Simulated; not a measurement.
# C3H11AlS: the cost of one run

Computed with an electronic-structure code, Gaussian basis. Level: PBE0-D4, def2-SVP first, then def2-TZVP.

152 further runs of the same task are left out: 152 set aside as unsound or not needed.

## (1) The starting structure

The guess: 16 atoms, charge 0, spin multiplicity 1.

Atoms are counted from 1 here; the program's logs count them from 0.

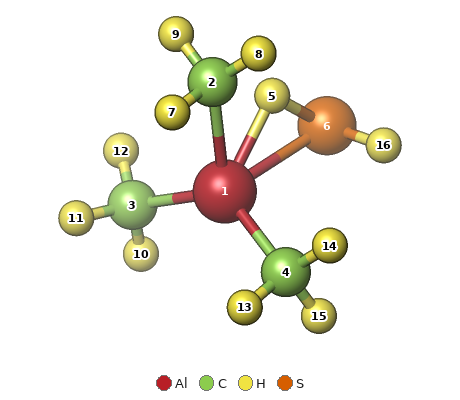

The starting geometry (aluminium red, carbon green, hydrogen yellow, sulfur orange); atoms are numbered from 1 in the order of the file.

Geometry (Å):

```mol
C3H11AlS
  3D, bonds by distance, orders not assigned

 16 16  0  0  0  0  0  0  0  0999 V2000
   -0.0836   -0.1793   -0.2465 Al  0  0
    0.7488    1.4621    0.8281 C   0  0
    0.9798   -0.5252   -1.8825 C   0  0
   -2.0418   -0.3045    0.0756 C   0  0
    0.9256   -0.1018    1.2227 H   0  0
    0.8980   -1.6830    1.4137 S   0  0
    0.2094    2.1632    0.1744 H   0  0
    0.4886    1.7684    1.8443 H   0  0
    1.8076    1.6891    0.6796 H   0  0
    0.7163   -1.4677   -2.3757 H   0  0
    0.8523    0.2569   -2.6390 H   0  0
    2.0560   -0.5795   -1.6750 H   0  0
   -2.5858    0.3003   -0.6576 H   0  0
   -2.3523    0.0645    1.0613 H   0  0
   -2.4482   -1.3182   -0.0157 H   0  0
   -0.1706   -1.5451    2.1923 H   0  0
  1  2  8  0
  1  3  8  0
  1  4  8  0
  1  5  8  0
  1  6  8  0
  2  7  8  0
  2  8  8  0
  2  9  8  0
  3 10  8  0
  3 11  8  0
  3 12  8  0
  4 13  8  0
  4 14  8  0
  4 15  8  0
  5  6  8  0
  6 16  8  0
M  END
```

Distances that are to change: Al1–S6 2.45 Å, C2–H5 1.62 Å, Al1–C2 2.13 Å, H5–S6 1.59 Å.

## (2) Constrained relaxation of the guess

File hold/in.yaml:

```yaml
crystal:
  periodic: [false, false, false]
  atoms:
    - {symbol: Al, position_ang: [-0.083600, -0.179300, -0.246500]}
    - {symbol: C, position_ang: [0.748800, 1.462100, 0.828100]}
    - {symbol: C, position_ang: [0.979800, -0.525200, -1.882500]}
    - {symbol: C, position_ang: [-2.041800, -0.304500, 0.075600]}
    - {symbol: H, position_ang: [0.925600, -0.101800, 1.222700]}
    - {symbol: S, position_ang: [0.898000, -1.683000, 1.413700]}
    - {symbol: H, position_ang: [0.209400, 2.163200, 0.174400]}
    - {symbol: H, position_ang: [0.488600, 1.768400, 1.844300]}
    - {symbol: H, position_ang: [1.807600, 1.689100, 0.679600]}
    - {symbol: H, position_ang: [0.716300, -1.467700, -2.375700]}
    - {symbol: H, position_ang: [0.852300, 0.256900, -2.639000]}
    - {symbol: H, position_ang: [2.056000, -0.579500, -1.675000]}
    - {symbol: H, position_ang: [-2.585800, 0.300300, -0.657600]}
    - {symbol: H, position_ang: [-2.352300, 0.064500, 1.061300]}
    - {symbol: H, position_ang: [-2.448200, -1.318200, -0.015700]}
    - {symbol: H, position_ang: [-0.170600, -1.545100, 2.192300]}
basis:
  gaussian: {orbitals: def2-SVP}
hamiltonian: {xc: pbe0, dispersion: d4}
relax: {f_tol: 0.04, max_steps: 150, escape_saddle: false, constraints: [{distance: [0, 5]}, {distance: [1, 4]}, {distance: [0, 1]}, {distance: [4, 5]}]}
```

Launch:

```bash
> dft run in.yaml --threads 8 --pin off --events-out ev --progress --plain --max-ram 19148MiB
```

**Question.** How long does this run take on 8 threads of Arm Neoverse V1, shared host?

About 7.5 s.
